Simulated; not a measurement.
**Single-point calculation of Mg₆₂Zr₂Si₃₂ (part 1 of 2)**

Mg₆₂Zr₂Si₃₂ (defect cell, 96 atoms in the cell), computed with DFT, r2SCAN, PAW, plane waves.

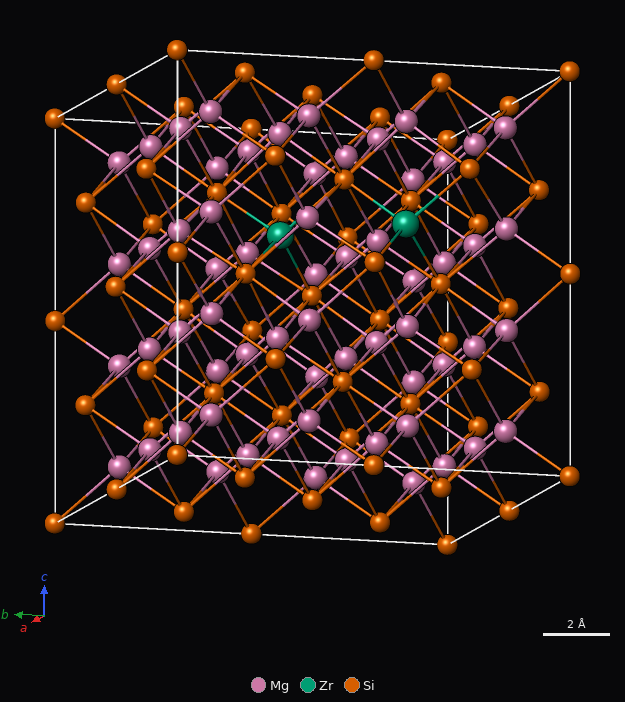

*The input geometry (ball-and-stick view of the cell of the calculation, seen at an oblique angle). An atom can appear more than once, as a periodic image.*

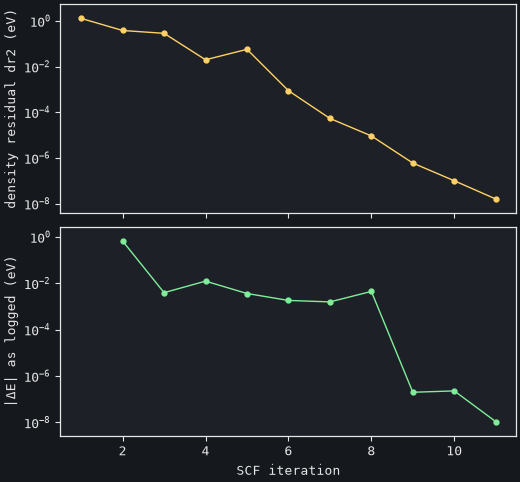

*Convergence of the self-consistent field: density residual dr2 and size of the energy change against the SCF iteration.*

The residual comes down, with one marked jump up, by a factor of about 3, at step 5.

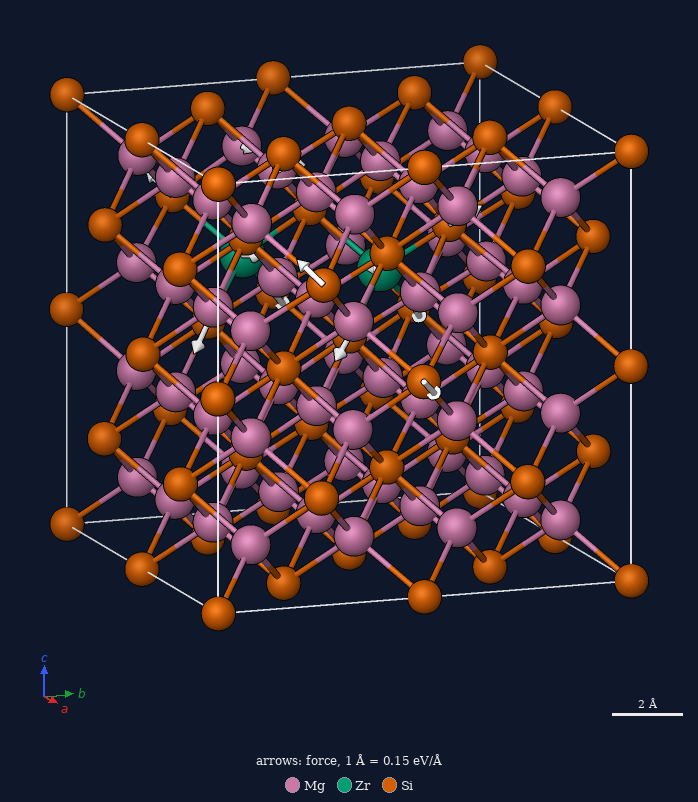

*Forces on the atoms as white arrows (ball-and-stick view of the cell of the calculation, seen slightly off an axis); the smallest are left out.*

The largest act on Si84 (0.24 eV/Å); Si68, Si74, Si96 (0.19 eV/Å); Si90 (0.17 eV/Å); Si72, Si76 (0.16 eV/Å), among others. Atoms are counted from 1 in the order of the input and aren't labelled in the picture. 

The input and output of the run follow.

## Input file
```yaml
crystal:
  lattice:
    - [12.649498, 0.000000, 0.000000]
    - [0.000000, 12.649498, 0.000000]
    - [0.000000, 0.000000, 12.649498]
  atoms:
    - { symbol: Mg, position: [0.374293, 0.124922, 0.126001] }
    - { symbol: Mg, position: [0.376712, 0.125451, 0.626965] }
    - { symbol: Mg, position: [0.375520, 0.625793, 0.124524] }
    - { symbol: Mg, position: [0.875132, 0.125338, 0.124825] }
    - { symbol: Mg, position: [0.874640, 0.124798, 0.623233] }
    - { symbol: Mg, position: [0.874797, 0.624543, 0.125982] }
    - { symbol: Mg, position: [0.875056, 0.626962, 0.626863] }
    - { symbol: Mg, position: [0.124676, 0.374917, 0.125129] }
    - { symbol: Mg, position: [0.124665, 0.875256, 0.125911] }
    - { symbol: Mg, position: [0.123284, 0.875662, 0.627498] }
    - { symbol: Mg, position: [0.625034, 0.374827, 0.125939] }
    - { symbol: Mg, position: [0.625197, 0.373493, 0.627626] }
    - { symbol: Mg, position: [0.625151, 0.875386, 0.124908] }
    - { symbol: Mg, position: [0.625644, 0.875828, 0.621976] }
    - { symbol: Mg, position: [0.123059, 0.123489, 0.373837] }
    - { symbol: Mg, position: [0.126775, 0.125474, 0.875310] }
    - { symbol: Mg, position: [0.126241, 0.624285, 0.373705] }
    - { symbol: Mg, position: [0.120564, 0.627675, 0.877437] }
    - { symbol: Mg, position: [0.624695, 0.126274, 0.374285] }
    - { symbol: Mg, position: [0.625749, 0.124327, 0.875774] }
    - { symbol: Mg, position: [0.626147, 0.627254, 0.373775] }
    - { symbol: Mg, position: [0.625175, 0.623064, 0.875265] }
    - { symbol: Mg, position: [0.125034, 0.125384, 0.125554] }
    - { symbol: Mg, position: [0.124536, 0.123252, 0.625498] }
    - { symbol: Mg, position: [0.125230, 0.625766, 0.125132] }
    - { symbol: Mg, position: [0.120863, 0.630699, 0.626273] }
    - { symbol: Mg, position: [0.625228, 0.125244, 0.125090] }
    - { symbol: Mg, position: [0.625229, 0.125564, 0.625815] }
    - { symbol: Mg, position: [0.625062, 0.625712, 0.125196] }
    - { symbol: Mg, position: [0.628117, 0.625922, 0.623727] }
    - { symbol: Mg, position: [0.373985, 0.376410, 0.373499] }
    - { symbol: Mg, position: [0.377436, 0.370848, 0.877186] }
    - { symbol: Mg, position: [0.376960, 0.876383, 0.373882] }
    - { symbol: Mg, position: [0.372796, 0.875410, 0.875422] }
    - { symbol: Mg, position: [0.873169, 0.373248, 0.373785] }
    - { symbol: Mg, position: [0.875082, 0.376896, 0.875346] }
    - { symbol: Mg, position: [0.876034, 0.874776, 0.374310] }
    - { symbol: Mg, position: [0.874184, 0.875908, 0.875798] }
    - { symbol: Mg, position: [0.375510, 0.375472, 0.124986] }
    - { symbol: Mg, position: [0.380460, 0.371102, 0.626043] }
    - { symbol: Mg, position: [0.375430, 0.875243, 0.125343] }
    - { symbol: Mg, position: [0.375651, 0.878424, 0.623836] }
    - { symbol: Mg, position: [0.875110, 0.375249, 0.125589] }
    - { symbol: Mg, position: [0.873102, 0.374804, 0.625414] }
    - { symbol: Mg, position: [0.875028, 0.875460, 0.125151] }
    - { symbol: Mg, position: [0.875348, 0.875380, 0.625810] }
    - { symbol: Mg, position: [0.374020, 0.126907, 0.376250] }
    - { symbol: Mg, position: [0.375967, 0.125184, 0.876021] }
    - { symbol: Mg, position: [0.377159, 0.627501, 0.372041] }
    - { symbol: Mg, position: [0.372626, 0.622957, 0.876425] }
    - { symbol: Mg, position: [0.875361, 0.125509, 0.374078] }
    - { symbol: Mg, position: [0.876598, 0.126741, 0.873467] }
    - { symbol: Mg, position: [0.876595, 0.624271, 0.376024] }
    - { symbol: Mg, position: [0.874938, 0.626175, 0.875978] }
    - { symbol: Mg, position: [0.124788, 0.375190, 0.371323] }
    - { symbol: Mg, position: [0.127193, 0.377527, 0.878107] }
    - { symbol: Mg, position: [0.126614, 0.873155, 0.376783] }
    - { symbol: Mg, position: [0.124712, 0.876514, 0.875464] }
    - { symbol: Mg, position: [0.622767, 0.376922, 0.376848] }
    - { symbol: Mg, position: [0.626232, 0.374922, 0.875548] }
    - { symbol: Mg, position: [0.626190, 0.876384, 0.373727] }
    - { symbol: Mg, position: [0.623357, 0.873574, 0.873318] }
    - { symbol: Zr, position: [0.371768, 0.622251, 0.624587] }
    - { symbol: Zr, position: [0.127994, 0.378582, 0.624536] }
    - { symbol: Si, position: [0.000071, 0.000991, 0.999974] }
    - { symbol: Si, position: [0.000769, 0.999430, 0.500171] }
    - { symbol: Si, position: [0.999753, 0.500188, 0.000909] }
    - { symbol: Si, position: [0.002261, 0.497114, 0.502907] }
    - { symbol: Si, position: [0.500011, 0.999050, 0.999430] }
    - { symbol: Si, position: [0.500098, 0.001686, 0.499836] }
    - { symbol: Si, position: [0.500125, 0.500599, 0.999355] }
    - { symbol: Si, position: [0.497250, 0.502659, 0.503334] }
    - { symbol: Si, position: [0.249982, 0.250002, 0.000984] }
    - { symbol: Si, position: [0.246747, 0.252630, 0.503122] }
    - { symbol: Si, position: [0.250327, 0.750345, 0.999379] }
    - { symbol: Si, position: [0.252308, 0.747712, 0.503406] }
    - { symbol: Si, position: [0.750846, 0.250184, 0.999959] }
    - { symbol: Si, position: [0.749196, 0.250971, 0.500196] }
    - { symbol: Si, position: [0.748905, 0.750278, 0.999465] }
    - { symbol: Si, position: [0.751463, 0.750318, 0.499773] }
    - { symbol: Si, position: [0.250294, 0.999748, 0.250964] }
    - { symbol: Si, position: [0.250740, 0.001173, 0.748954] }
    - { symbol: Si, position: [0.250808, 0.501049, 0.249070] }
    - { symbol: Si, position: [0.247794, 0.497997, 0.748463] }
    - { symbol: Si, position: [0.750520, 0.000776, 0.249724] }
    - { symbol: Si, position: [0.749634, 0.999844, 0.749785] }
    - { symbol: Si, position: [0.749421, 0.500484, 0.250899] }
    - { symbol: Si, position: [0.750964, 0.500903, 0.748920] }
    - { symbol: Si, position: [0.000176, 0.250407, 0.250034] }
    - { symbol: Si, position: [0.004154, 0.254297, 0.746448] }
    - { symbol: Si, position: [0.001031, 0.749700, 0.250262] }
    - { symbol: Si, position: [0.999283, 0.751529, 0.751636] }
    - { symbol: Si, position: [0.499475, 0.251242, 0.250193] }
    - { symbol: Si, position: [0.501290, 0.249458, 0.751710] }
    - { symbol: Si, position: [0.500643, 0.750808, 0.250083] }
    - { symbol: Si, position: [0.494983, 0.745182, 0.744361] }
  symmetry: { detect: false }
kpoints:
  mp_grid: { grid: [1, 1, 1], shift: [0.25, 0.25, 0.25] }
hamiltonian:
  xc: r2scan
scf:
  occupations: { method: fermi_dirac, width: 0.01 }
output:
  forces: true
  eigenvalues: true
  populations: true
  eigenstates: { kpoints: [[0.25, 0.25, 0.25]], e_range: [-6.0, 6.0], localisation: true }
```

Run as:
```bash
dft run in.yaml --threads 4 --pin off --max-ram 42750MiB --runs-dir r --events-out ev --progress --plain --backend cuda --devices 0, --max-vram 37GiB
```

## The program's output
```
Pseudopotentials: kind: paw
Functional definition: r2SCAN
  parameter k0 = 0.174
  parameter k1 = 0.065
  parameter a1 = 4.9479
  exchange = r2scan_x(k0 = k0, k1 = k1, a1 = a1)
  correlation = r2scan_c
Crystal: 96 atoms, lattice volume = 2024.044 Å³
Basis set: ecut = 500 eV, 51435 PW (Γ), exchange–correlation on 384×384×384 points (64 copies of the dense FFT grid, shifted against one another)
Bands: 482, of which v1, the nominal top of the filled ones, is band 386 counted from 1 (385 counted from 0)
Symmetry: 1 space group operations
k-points: 1
Non-local potential: Mg, projectors of the file, l = 0: 3, l = 1: 2, l = 2: 1
Non-local potential: Zr, projectors of the file, l = 0: 3, l = 1: 2, l = 2: 2, l = 3: 2
Non-local potential: Si, projectors of the file, l = 0: 2, l = 1: 2, l = 2: 2
PAW form: soft (Blöchl's): semilocal exchange-correlation on the pseudo side does not see the compensation charge
PAW frozen core: Mg, regenerated for the run's functional (the file was generated under x = pbe(κ = 0.804, μ = 0.2195149727645171), c = pbe(β = 0.06672455060314922))
PAW frozen core: Zr, regenerated for the run's functional (the file was generated under x = pbe(κ = 0.804, μ = 0.2195149727645171), c = pbe(β = 0.06672455060314922))
PAW frozen core: Si, regenerated for the run's functional (the file was generated under x = pbe(κ = 0.804, μ = 0.2195149727645171), c = pbe(β = 0.06672455060314922))
PAW one-centre angular grid: Mg, 302 points (default); XC on 224 Gauss nodes
PAW one-centre angular grid: Zr, 590 points (default); XC on 160 Gauss nodes
PAW one-centre angular grid: Si, 302 points (default); XC on 160 Gauss nodes
Initial density: superposition of atomic densities (neutral atoms: chi_scale 0, normalization atom), corrected by the library's trained network
Initial wavefunctions: pseudopotential atomic-orbital guess
Functional: x = r2scan, c = r2scan; τ floored in thin density (d = 2e-4 eV/Å³)
SCF iter   1: F=—  HF=-148295.421001 eV  |F-HF|=—  |Δ(HF+E_count)|=         —  Δρ=7.37e-3  dr2=1.30e0  dr2_τ=1.79e-1  ethr=1.77e-3  ⟨swp⟩=6.0  Hψ=1792  notcnv=0  defer=58
preconditioner: auto → Resta (q_TF=auto, 2.323 Å⁻¹)  ε∞=4.9  [insulator: Δε(μ)=0.112 eV  Ē_g=6.755 eV  σ=0.010 eV  W_gap=0.99  n_scr=436 (ndim 8)  ℏωp=13.3 eV  f_vac=0.006  D(μ)=1.49/eV (n_scr^D=0)  ε∞_Penn≈4.9]
SCF iter   2: F=—  HF=-148296.090737 eV  |F-HF|=—  |Δ(HF+E_count)|=   6.70e-1  Δρ=3.27e-3  dr2=3.85e-1  dr2_τ=1.57e-2  ethr=1.69e-4  ⟨swp⟩=4.0  Hψ=956  notcnv=0  defer=88
SCF iter   3: F=—  HF=-148296.086759 eV  |F-HF|=—  |Δ(HF+E_count)|=   3.98e-3  Δρ=1.79e-3  dr2=2.89e-1  dr2_τ=7.74e-3  ethr=4.98e-5  ⟨swp⟩=4.0  Hψ=505  notcnv=0  defer=88
SCF iter   4: F=—  HF=-148296.074211 eV  |F-HF|=—  |Δ(HF+E_count)|=   1.25e-2  Δρ=7.78e-4  dr2=2.01e-2  dr2_τ=3.76e-4  ethr=3.74e-5  ⟨swp⟩=3.0  Hψ=469  notcnv=0  defer=88
SCF iter   5: F=—  HF=-148296.077866 eV  |F-HF|=—  |Δ(HF+E_count)|=   3.66e-3  Δρ=6.61e-4  dr2=5.76e-2  dr2_τ=1.42e-3  ethr=2.60e-6  ⟨swp⟩=4.0  Hψ=734  notcnv=0  defer=88
SCF iter   6: F=—  HF=-148296.076027 eV  |F-HF|=—  |Δ(HF+E_count)|=   1.84e-3  Δρ=1.24e-4  dr2=8.90e-4  dr2_τ=2.11e-5  ethr=2.60e-6  ⟨swp⟩=3.0  Hψ=545  notcnv=0  defer=88
SCF iter   7: F=—  HF=-148296.074433 eV  |F-HF|=—  |Δ(HF+E_count)|=   1.59e-3  Δρ=3.03e-5  dr2=5.42e-5  dr2_τ=6.43e-7  ethr=1.15e-7  ⟨swp⟩=2.0  Hψ=528  notcnv=0  defer=88
SCF iter   8: F=—  HF=-148296.078929 eV  |F-HF|=—  |Δ(HF+E_count)|=   4.50e-3  Δρ=9.41e-6  dr2=9.29e-6  dr2_τ=6.01e-8  ethr=7.02e-9  ⟨swp⟩=2.0  Hψ=806  notcnv=0  defer=88
SCF iter   9: F=—  HF=-148296.078929 eV  |F-HF|=—  |Δ(HF+E_count)|=   2.01e-7  Δρ=3.86e-6  dr2=6.02e-7  dr2_τ=6.20e-9  ethr=1.20e-9  ⟨swp⟩=2.0  Hψ=491  notcnv=0  defer=88
SCF iter  10: F=—  HF=-148296.078929 eV  |F-HF|=—  |Δ(HF+E_count)|=   2.30e-7  Δρ=1.19e-6  dr2=1.01e-7  dr2_τ=7.41e-10  ethr=1.30e-11  ⟨swp⟩=16.0  Hψ=2996  notcnv=0
SCF iter  11: F=-148296.078929 eV  HF=-148296.078929 eV  |F-HF|=1.06e-8  |Δ(HF+E_count)|=   1.09e-8  Δρ=4.53e-7  dr2=1.61e-8  dr2_τ=3.02e-10  ethr=1.30e-11  ⟨swp⟩=4.0  Hψ=1009  notcnv=0
SCF 1 converged in 11 iterations: F = -148296.078929 eV  dr2 = 1.61e-8
  greatest PAW one-centre occupation: 1.000 electrons in one spin orbital (limit 2), on the Mg atom at site 25 (counted from 0), in its partial waves of l = 0
NSCF: frozen V_eff on 1 k-points
SCF converged after 11 iterations
Free energy (F): -148296.078929 eV
Harris-Foulkes:  -148296.078929 eV  (|F-HF|=1.06e-8)
Internal energy: -148296.078139 eV  (E = F + TS)
E sigma→0 (E₀):  -148296.078534 eV
Entropy (-TS):   -0.000790 eV (-0.008 meV/atom)
Fermi energy:    6.647107 eV
```

Run time: the r2SCAN single point behind this (96 atoms in its input) took 13 s (wall time) on one NVIDIA H100 GPU, with 4 threads of AMD EPYC 7R13. The host was shared with other jobs. The program was a development build.
